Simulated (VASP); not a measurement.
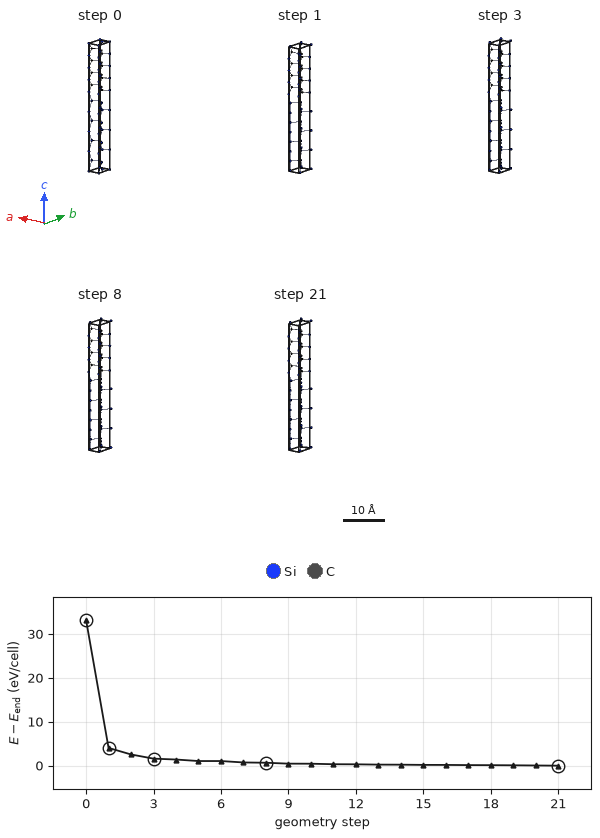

Frames of a relaxation of an interface cell of composition Si3C, marked on the history of the run. A ball-and-stick model of the cell of the calculation, seen from a free direction.

The run lets cell and atoms move.

Level of theory: Kohn-Sham DFT of a periodic cell, PBE, VASP PAW PBE potentials, recommended in VASP 6.6.1.

Input file:
```
SYSTEM = Si3C
PREC     = Accurate       ! precision mode
ENCUT    = 600            ! plane-wave cutoff, eV
EDIFF    = 1E-6           ! SCF threshold, eV
ISMEAR   = 0              ! smearing method
SIGMA    = 0.05           ! smearing width, eV
LREAL    = .FALSE.        ! projectors in reciprocal space
LASPH    = .TRUE.         ! aspherical terms in the spheres
NELM     = 60             ! most SCF steps
ALGO     = Normal         ! electronic algorithm
ISIF     = 3              ! what is computed and relaxed
LWAVE    = .FALSE.        ! write WAVECAR
LCHARG   = .FALSE.        ! write CHGCAR
GGA      = PE             ! functional
IBRION   = 2              ! ionic algorithm
NSW      = 40             ! ionic steps
EDIFFG   = -0.02          ! ionic threshold
LATTICE_CONSTRAINTS= .FALSE. .FALSE. .TRUE.
KPAR     = 8
```

Command:
```bash
cat potpaw_PBE.64/Si/POTCAR potpaw_PBE.64/C/POTCAR > POTCAR
mpirun -np 8 vasp_std > vasp.out
```

Question: What happens along the run?

Answer: The run was cut off at its time limit before the relaxation converged, so the last structure is only a point on the way. The largest moves relative to the cell, 0.61 Å, are those of Si atoms. Largest moves by element: Si 0.61 Å, C 0.29 Å. The drawn cell changes as follows: a unchanged at 3.079 Å, b unchanged at 4.354 Å, c 32.445 → 32.076 Å (−1.1 %); the volume changes by −1.1 %. Some distances before and after: C–Si 2.742 → 1.932 Å, Si–Si 3.610 → 2.824 Å, Si–Si 3.610 → 2.848 Å, Si–Si 3.666 → 2.918 Å. New bonds form, among them: C–Si (2.74 → 1.93 Å). Among the angles between lasting bonds that change: Si–Si–Si 133.2° → 171.8°, Si–Si–Si 133.2° → 170.5°, Si–Si–Si 133.2° → 169.8°. Over 21 geometry steps the energy falls by 33.192 eV per cell of the calculation. Largest force component: 11 eV/Å at the start, 0.32 eV/Å at the end. Pressure: 38.73 GPa at the start and 0.06 GPa at the end. From step 0 to 1: Si atoms move most (0.54 Å), volume −2.7 %, energy −29.144 eV per cell of the calculation. From step 1 to 3: a Si atom moves most (0.28 Å), volume +2.6 %, energy −2.446 eV per cell of the calculation. From step 3 to 8: a Si atom moves most (0.19 Å), volume −0.6 %, energy −0.932 eV per cell of the calculation. From step 8 to 21: Si atoms move most (0.21 Å), volume −0.3 %, energy −0.668 eV per cell of the calculation.

```json
{"step": "0", "E − E(0), meV/atom": "0.00", "largest force component, eV/Å": "11.2548", "pressure, GPa": "38.73", "volume, Å³/atom": "13.591"}
{"step": "1", "E − E(0), meV/atom": "-910.76", "largest force component, eV/Å": "6.6141", "pressure, GPa": "4.99", "volume, Å³/atom": "13.220"}
{"step": "2", "E − E(0), meV/atom": "-957.41", "largest force component, eV/Å": "4.2814", "pressure, GPa": "4.80", "volume, Å³/atom": "13.313"}
{"step": "3", "E − E(0), meV/atom": "-987.21", "largest force component, eV/Å": "3.5336", "pressure, GPa": "0.51", "volume, Å³/atom": "13.570"}
{"step": "4", "E − E(0), meV/atom": "-993.45", "largest force component, eV/Å": "1.7813", "pressure, GPa": "1.51", "volume, Å³/atom": "13.488"}
{"step": "5", "E − E(0), meV/atom": "-1004.24", "largest force component, eV/Å": "1.7089", "pressure, GPa": "0.53", "volume, Å³/atom": "13.500"}
{"step": "6", "E − E(0), meV/atom": "-1004.25", "largest force component, eV/Å": "1.7402", "pressure, GPa": "0.52", "volume, Å³/atom": "13.500"}
{"step": "7", "E − E(0), meV/atom": "-1014.37", "largest force component, eV/Å": "1.1102", "pressure, GPa": "0.08", "volume, Å³/atom": "13.489"}
{"step": "8", "E − E(0), meV/atom": "-1016.35", "largest force component, eV/Å": "1.6774", "pressure, GPa": "-0.06", "volume, Å³/atom": "13.482"}
{"step": "9", "E − E(0), meV/atom": "-1022.86", "largest force component, eV/Å": "0.7971", "pressure, GPa": "-0.50", "volume, Å³/atom": "13.502"}
{"step": "10", "E − E(0), meV/atom": "-1023.29", "largest force component, eV/Å": "0.9169", "pressure, GPa": "-0.59", "volume, Å³/atom": "13.509"}
{"step": "11", "E − E(0), meV/atom": "-1026.91", "largest force component, eV/Å": "0.4809", "pressure, GPa": "-0.63", "volume, Å³/atom": "13.510"}
{"step": "12", "E − E(0), meV/atom": "-1027.51", "largest force component, eV/Å": "0.7188", "pressure, GPa": "-0.62", "volume, Å³/atom": "13.511"}
{"step": "13", "E − E(0), meV/atom": "-1029.72", "largest force component, eV/Å": "0.3209", "pressure, GPa": "-0.37", "volume, Å³/atom": "13.491"}
{"step": "14", "E − E(0), meV/atom": "-1030.17", "largest force component, eV/Å": "0.5105", "pressure, GPa": "-0.17", "volume, Å³/atom": "13.476"}
{"step": "15", "E − E(0), meV/atom": "-1031.68", "largest force component, eV/Å": "0.2907", "pressure, GPa": "-0.13", "volume, Å³/atom": "13.475"}
{"step": "16", "E − E(0), meV/atom": "-1031.88", "largest force component, eV/Å": "0.3310", "pressure, GPa": "-0.10", "volume, Å³/atom": "13.474"}
{"step": "17", "E − E(0), meV/atom": "-1033.13", "largest force component, eV/Å": "0.2608", "pressure, GPa": "-0.06", "volume, Å³/atom": "13.468"}
{"step": "18", "E − E(0), meV/atom": "-1033.63", "largest force component, eV/Å": "0.4601", "pressure, GPa": "0.01", "volume, Å³/atom": "13.460"}
{"step": "19", "E − E(0), meV/atom": "-1034.56", "largest force component, eV/Å": "0.3531", "pressure, GPa": "0.02", "volume, Å³/atom": "13.455"}
{"step": "20", "E − E(0), meV/atom": "-1035.89", "largest force component, eV/Å": "0.4956", "pressure, GPa": "0.10", "volume, Å³/atom": "13.440"}
{"step": "21", "E − E(0), meV/atom": "-1037.23", "largest force component, eV/Å": "0.3240", "pressure, GPa": "0.06", "volume, Å³/atom": "13.437"}
```

Time and hardware: the PBE cell relaxation behind this (32 atoms in its input) was stopped at its time limit after 43 min of wall time on 8 MPI ranks of Intel Xeon Platinum 8559C (Emerald Rapids). The host was shared, so the time is rough.
